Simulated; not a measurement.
## Single-point calculation of HfPbS3

The run: single-point calculation of HfPbS3 (P3m1, 5 atoms in the cell). Method and program: DFT PBE+D3(BJ), scalar-relativistic, plane waves, PAW, no spin polarisation.

The structure was made by a generator, so it may or may not be a known phase. Figures and captions count atoms from 1; the log counts them from 0 in places.

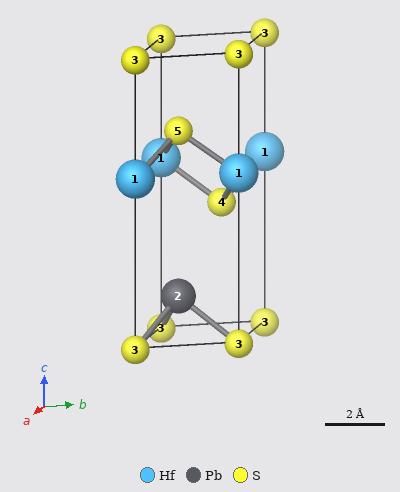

The structure (ball-and-stick view of the cell of the calculation, seen slightly off an axis; atoms are numbered from 1 in the order of the input). An atom can appear more than once, as a periodic image.

### Input file
```yaml
crystal:
  lattice:
    - [3.7037861121, 0.0, 0.0]
    - [-1.8518930561, 3.2075728633, 0.0]
    - [0.0, 0.0, 10.1732624462]
  atoms:
    - { symbol: Hf, position: [0.0, 0.0, 0.5838805965] }
    - { symbol: Pb, position: [0.6666666667, 0.3333333333, 0.1480593515] }
    - { symbol: S, position: [0.0, 0.0, 0.9941307714] }
    - { symbol: S, position: [0.3333333333, 0.6666666667, 0.4408806657] }
    - { symbol: S, position: [0.6666666667, 0.3333333333, 0.7187075148] }
basis:
  ecutwfc: 420
kpoints:
  mp_grid: { grid: [12, 12, 4] }
  band_path: { path: [VBM, CBM], npoints: 2 }
hamiltonian:
  xc: pbe
  dispersion: d3bj
scf:
  occupations: { method: gaussian, width: 0.01 }
output:
  forces: false
  stress: false
  eigenvalues: true
checkpoint:
  read: start.run
  write: ck
  compress: false
  write_wavefunctions: false
  write_every: 100000
```

Launch command:
```bash
dft run input.yaml --threads 1 --pin off --max-ram 2560MiB --backend cpu --events-out ev --progress --plain --runs-dir out
```

### Log
```
Warning: checkpoint.read: basis.xc_grid differs: saved 2, current 1 (points along each axis for each point of the dense box; where the key is left out runs that use forces, runs that use the stress, dielectric runs by a finite field, finite-displacement phonons, runs of phonons.displacement_patterns under a GGA or a meta-GGA, phonons by method: dfpt, dielectric runs by the response, runs on support functions, runs on PAW files under a meta-GGA or a hybrid on one, runs at kind: all_electron or under a hybrid on a GGA, runs under a text's formulas of a gradient, and runs on PAW files that evaluate rPW86 or Becke's exchange or LYP's correlation can take a finer level, which can go by the root key accuracy; a number is taken as typed: the saved number, typed, holds this deck to the state's level, where the deck is accepted there); the SCF iterates at this deck's level from the saved density; a trajectory continued from that state goes on on another energy surface; basis.xc_grid: 2, typed and accepted, keeps it on the saved one
Engine: dft, x86_64-unknown-linux-gnu
Pseudopotentials: kind: paw
Pseudopotential: Hf, paw, valence charge 26, recommended cutoff 420 eV (normal), Hf.paw
Pseudopotential: Pb, paw, valence charge 14, recommended cutoff 420 eV (normal), Pb.paw
Pseudopotential: S, paw, valence charge 6, recommended cutoff 420 eV (normal), S.paw
Functional definition: PBE
  parameter kappa = 0.804
  parameter beta = 0.06672455060314922
  exchange = pbe_x(kappa = kappa, mu = beta*pi^2/3)
  correlation = pbe_c(beta = beta)
Crystal: 5 atoms, lattice volume = 120.860 Å³
Basis set: ecut = 420 eV, 2349 PW (Γ)
Bands: 35, of which v1, the nominal top of the filled ones, is band 29 counted from 1 (28 counted from 0)
Symmetry: 6 space group operations
Space group: P3m1 (ITA 156), of the structure as read, at distance tolerance 4.9e-5 Å
k-points: 69 of 576 (time reversal used)
Non-local potential: Hf, projectors of the file, l = 0: 3, l = 1: 2, l = 2: 2, l = 3: 3
Non-local potential: Pb, projectors of the file, l = 0: 2, l = 1: 2, l = 2: 2, l = 3: 2
Non-local potential: S, projectors of the file, l = 0: 2, l = 1: 2, l = 2: 2
PAW form: soft (Blöchl's): semilocal exchange-correlation on the pseudo side does not see the compensation charge
PAW one-centre angular grid: Hf, 590 points (default); XC on 64 Gauss nodes
PAW one-centre angular grid: Pb, 590 points (default); XC on 64 Gauss nodes
PAW one-centre angular grid: S, 110 points (default); XC on 64 Gauss nodes
Initial density: read from a saved state, or passed on in memory by an earlier SCF of this step, an earlier step, the calling program or the single point that the run made first
Initial wavefunctions: pseudopotential atomic-orbital guess
Functional: x = pbe(κ = 0.804, μ = 0.2195149727645171), c = pbe(β = 0.06672455060314922)
iter 1 solved again at ethr=2.30e-7 eV; its pass at ethr=3.10e-3 eV (dr2=1.33e-4 eV) is discarded
SCF iter   1: F=—  HF=-30340.788883 eV  |F-HF|=—  |Δ(HF+E_count)|=         —  Δρ=5.01e-6  dr2=6.37e-8  ethr=2.30e-7  ⟨swp⟩=3.3  Hψ=17145  notcnv=0
eigensolver tolerance schedule: the retry pair's looser diagonalisation over-reported the residual by 2093.85 of it (diagonalisation noise at 0.18 of the residual, at the tolerance the schedule requests for it); recorded, not acted on — ethr = c·dr2/N_el stays at c = 1.0e-1
preconditioner: auto → Resta (q_TF=auto, 2.414 Å⁻¹)  ε∞=4.7  [insulator: Δε(μ)=0.110 eV  Ē_g=12.468 eV  σ=0.010 eV  W_gap=1.00  n_scr=36 (ndim 8)  ℏωp=23.9 eV  f_vac=0.031  D(μ)=0.00/eV (n_scr^D=0)  ε∞_Penn≈4.7]
SCF iter   2: F=—  HF=-30340.788881 eV  |F-HF|=—  |Δ(HF+E_count)|=   2.37e-6  Δρ=3.30e-6  dr2=1.43e-8  ethr=1.10e-10  ⟨swp⟩=5.4  Hψ=8450  notcnv=0
SCF iter   3: F=-30340.788881 eV  HF=-30340.788881 eV  |F-HF|=9.76e-9  |Δ(HF+E_count)|=   1.63e-8  Δρ=1.98e-6  dr2=6.28e-9  ethr=2.47e-11  ⟨swp⟩=1.3  Hψ=6426  notcnv=0
SCF 1 converged in 3 iterations: F = -30340.788881 eV  dr2 = 6.28e-9
  greatest PAW one-centre occupation: 0.999 electrons in one spin orbital (limit 2), on the Hf atom at site 0 (counted from 0), in its partial waves of l = 0
NSCF: frozen V_eff on 34 k-points
NSCF: frozen V_eff on 34 k-points
NSCF: frozen V_eff on 34 k-points
NSCF: frozen V_eff on 34 k-points
NSCF: frozen V_eff on 4 k-points
NSCF: frozen V_eff on 15 k-points
NSCF: frozen V_eff on 12 k-points
NSCF: frozen V_eff on 11 k-points
NSCF: frozen V_eff on 11 k-points
NSCF: frozen V_eff on 7 k-points
NSCF: frozen V_eff on 3 k-points
SCF converged after 3 iterations
Free energy (F): -30340.788881 eV
Harris-Foulkes:  -30340.788881 eV  (|F-HF|=9.76e-9)
Internal energy: -30340.788881 eV  (E = F + TS)
E sigma→0 (E₀):  -30340.788881 eV
Fermi energy:    9.018155 eV
--- Per-component energies (eV) ---
  E_band       = -291.248679
  E_kinetic    = 1029.605563
  E_local      = -10499.826777  (includes V_loc(G=0)·N_el)
  E_nonlocal   = -808.134527
  E_hartree    = 4785.740923
  E_xc         = -811.756613
  E_vxc        = -660.363900  (∫ρ·V_xc dr)
  E_paw        = -19133.154366  (= ΣΔE_a)
  E_vpaw       = 1075.990627  (= ΣTr[D̂ρ^β])
  E_aug_tail   = 0.000051  (compensation charges beyond the density's cutoff)
  E_ewald      = -4901.604515
  E_disp       = -1.658621  (pairwise vdW)
  E_smearing   = -0.000000  (= −TS)
  E_closure    = 0.000000  (closes the sum)
  Σ components = -30340.788881   (vs F -30340.788881, Δ=0.00e0)
--- Band table (eV; the first three rows and the last of 69) ---
  k-point 0: bands = ["-54.2707", "-22.9483", "-22.8358", "-22.8358", "-7.4373", "-7.4373", "-7.3467", "-7.2717", "-7.2717", "-5.1200", "-4.3948", "-4.2596", "-4.2332", "-4.2151", "-4.2151", "-4.2111", "-4.2111", "-4.1913", "-3.5386", "1.5417", "3.6238", "4.9553", "4.9553", "7.0093", "7.5411", "7.5411", "8.1425", "8.3818", "8.3818", "9.7296", "9.7296", "10.5974", "11.9733", "13.3408", "13.3408"]
  k-point 1: bands = ["-54.2707", "-22.9484", "-22.8358", "-22.8358", "-7.4373", "-7.4373", "-7.3466", "-7.2717", "-7.2717", "-5.1087", "-4.4214", "-4.2702", "-4.2331", "-4.2151", "-4.2151", "-4.2111", "-4.2111", "-4.1913", "-3.5049", "1.4662", "3.8176", "4.9555", "4.9555", "6.5454", "7.5379", "7.5379", "8.3853", "8.3853", "8.6022", "9.7307", "9.7307", "10.5644", "11.8432", "13.3484", "13.3484"]
  k-point 2: bands = ["-54.2707", "-22.9484", "-22.8358", "-22.8358", "-7.4373", "-7.4373", "-7.3466", "-7.2717", "-7.2717", "-5.0965", "-4.4502", "-4.2772", "-4.2331", "-4.2151", "-4.2151", "-4.2111", "-4.2111", "-4.1913", "-3.4732", "1.3974", "4.0335", "4.9557", "4.9557", "6.1763", "7.5347", "7.5347", "8.3887", "8.3887", "8.9638", "9.7318", "9.7318", "10.5113", "11.7114", "13.3562", "13.3562"]
  k-point 68: bands = ["-54.2653", "-22.9465", "-22.9431", "-22.9143", "-7.5429", "-7.3617", "-7.3270", "-7.3148", "-7.2269", "-4.2920", "-4.2857", "-4.2259", "-4.2184", "-4.2178", "-4.2131", "-4.1974", "-3.6462", "-3.6083", "-2.3303", "1.3704", "3.8985", "4.2783", "4.2795", "5.2920", "5.8010", "5.8065", "5.8274", "6.5624", "7.7258", "10.3744", "10.7484", "11.2948", "11.3676", "12.3263", "13.1383"]
```

### Summary

```tsv
quantity	value
outcome	converged
space group (tolerance 0.01 Å)	P3m1 (156)
electrons treated	58
free energy	−30340.7889 eV
Fermi energy	9.018 eV
gap on the k-point mesh	0.11 eV
gap on the band path	0.11 eV
hardware	1 thread of Intel Xeon @ 2.50GHz (Skylake/Cascade Lake), 189 GiB of memory available, shared host
wall time	96 s
peak memory	0.5 GiB
```

Spin–orbit coupling is left out, which matters for Hf and Pb.
